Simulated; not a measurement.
CH₅BF₄: several calculations on one system

## 1. Relaxation

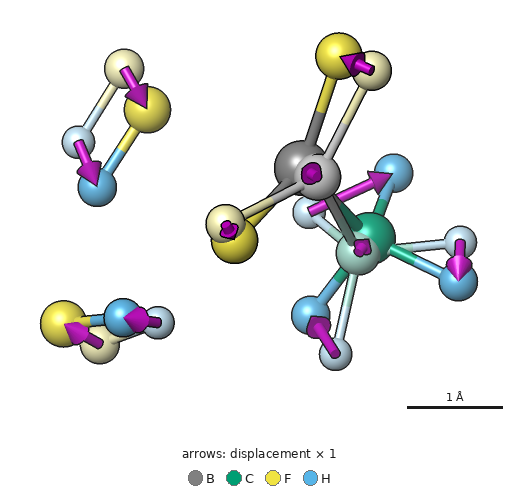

A relaxation of CH5BF4. The starting structure is drawn faded, the final one solid; purple arrows show the displacements, at their true length. The two geometries are superimposed by the best rigid fit.

A ball-and-stick model, seen at a tilt.

The run was meant to prepare an end point of a later path (reaction) calculation, from a guessed geometry; whether the relaxed structure still is that end point isn't judged here.

These are results of RKS r2SCAN/6-31G*, not measurements.

Input
```yaml
crystal:
  periodic: [false, false, false]
  atoms:
    - { symbol: B, position_ang: [-1.069688, -0.106617, -0.410486] }
    - { symbol: C, position_ang: [0.336525, -0.299513, -1.107604] }
    - { symbol: F, position_ang: [-2.062967, -0.967051, -0.507036] }
    - { symbol: F, position_ang: [-1.320532, 1.02138, 0.290101] }
    - { symbol: H, position_ang: [0.513107, -0.337654, 2.059713] }
    - { symbol: F, position_ang: [-0.052027, -1.046178, 1.91346] }
    - { symbol: H, position_ang: [0.402101, 1.409669, 0.550374] }
    - { symbol: F, position_ang: [1.18775, 1.448612, 1.030599] }
    - { symbol: H, position_ang: [0.223544, -0.83749, -2.05602] }
    - { symbol: H, position_ang: [0.871378, 0.634221, -1.299873] }
    - { symbol: H, position_ang: [0.971111, -0.919578, -0.463025] }
basis:
  gaussian: { orbitals: "6-31G*" }
hamiltonian:
  xc: r2scan
relax:
  f_tol: 0.03
  max_steps: 50
```

Launched with:
```bash
dft run input.yaml --threads 2 --pin off --max-ram 3072MiB --backend cpu --events-out ev --progress --plain --runs-dir out
```

Q: What did the optimiser do to the structure, and how much energy did it gain?

A: H11 moves most after the best rigid fit: 0.98 Å. By element the largest moves are H 0.98 Å, F 0.54 Å, B 0.33 Å, C 0.24 Å. Among the contacts that change: B1–F6 2.705 → 1.986 Å, H5–F6 0.918 → 0.972 Å, H7–F8 0.922 → 0.963 Å, B1–F4 1.351 → 1.393 Å. Bond angles that change, for instance: F3–B1–F4 116.3° → 113.5°, B1–C2–H11 108.9° → 111.5°. Among other motions, groups turn about B1–C2 by about 55°. After 14 geometry steps the energy has fallen by 9.56 kcal/mol. The largest force component goes from 1.2 to 0.013 eV/Å.

## 2. Relaxation

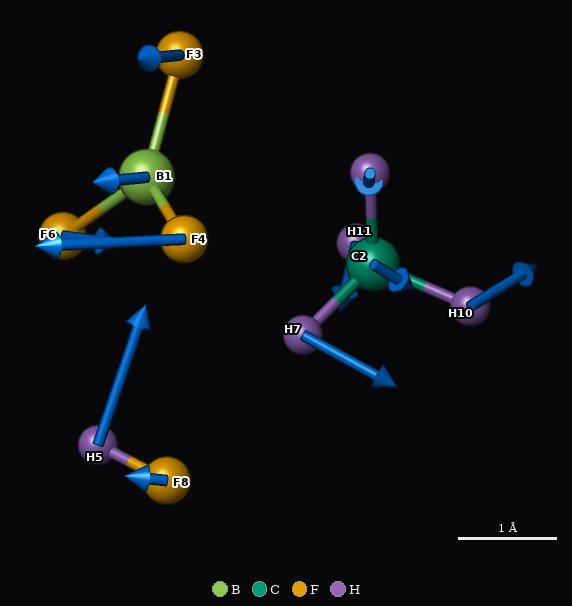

This is a relaxation of CH₅BF₄. The starting structure is drawn; blue arrows show the displacements, magnified 5 times. The two geometries are superimposed by the best rigid fit.

Style: ball-and-stick. Shown at a tilt.

The run was meant to prepare an end point of a later path (reaction) calculation, from a guessed geometry; whether the relaxed structure still is that end point isn't judged here.

Theory: RKS r2SCAN/6-31G*. Settings: no spin polarisation; force threshold 0.03 eV/Å; at most 50 steps.

### Describe the change and its energy.

The atom that moves furthest after the best rigid fit is an F atom (0.34 Å). By element the largest moves are F 0.34 Å, H 0.31 Å, B 0.14 Å, C 0.13 Å. Near-neighbour distances that change, for instance: B–F 1.365 → 1.335 Å, F–H 0.916 → 0.937 Å, C–H 1.084 → 1.094 Å. The energy falls by 2.26 kcal/mol in 8 accepted moves (11 points after the start). Largest force component: 1.1 eV/Å at the start, 0.021 eV/Å at the end. The line search rejected the trial steps at points 2, 8, 10 of the run, counted from 0. The forces were under the threshold at step 9 (counted from 0), but the run went on from there.

## 3. Path

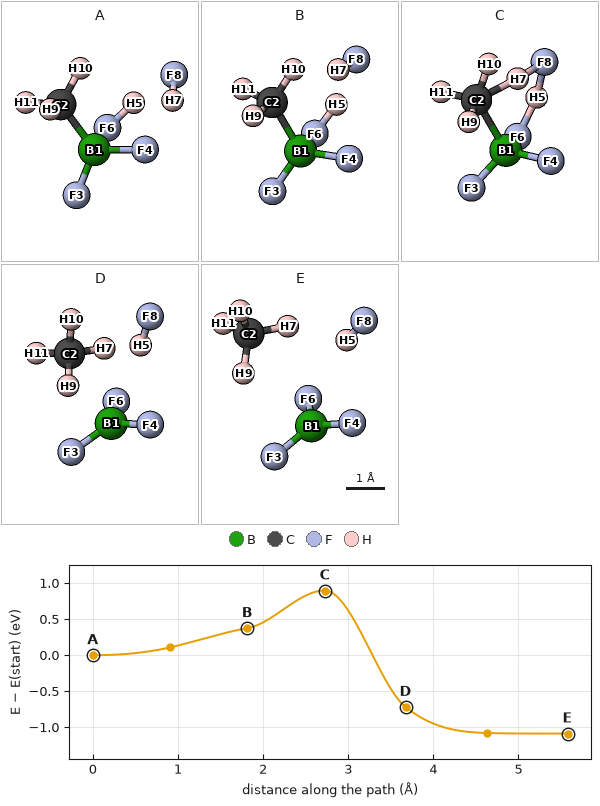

A search for the minimum-energy path of CH5BF4 by the nudged elastic band. Images are numbered from 0 (start) to 6 (end). Frames A to E are images 0, 2, 3, 4, 6. A ball-and-stick model, seen at a tilt.

All numbers below come from an electronic-structure code, RKS r2SCAN/6-31G*. Run with 5 movable images; climbing image; force threshold 0.03 eV/Å; iteration limit 60; starting path through a guess of the saddle point.

Q: What happens along the path, and what is the barrier?

A: Breaking: B1–C2 (1.56 → 1.73 at the top → 3.16 Å), H5–F6 (0.97 → 1.16 at the top → 1.87 Å), H7–F8 (0.96 → 1.16 at the top → 2.30 Å). Forming: B1–F6 (1.99 → 1.56 at the top → 1.34 Å), C2–H7 (3.05 → 1.41 at the top → 1.09 Å), H5–F8 (1.54 → 1.14 at the top → 0.94 Å). The energy climbs by 0.90 eV to image 3 and then falls by 1.98 eV, so the end point sits at −1.09 eV. The band converged in 19 iterations, with a climbing image at the top.

Cost: 3 min on 2 threads of Intel(R) Xeon(R) Platinum 8488C (Sapphire Rapids), on a shared host, peak memory 0.18 GiB.
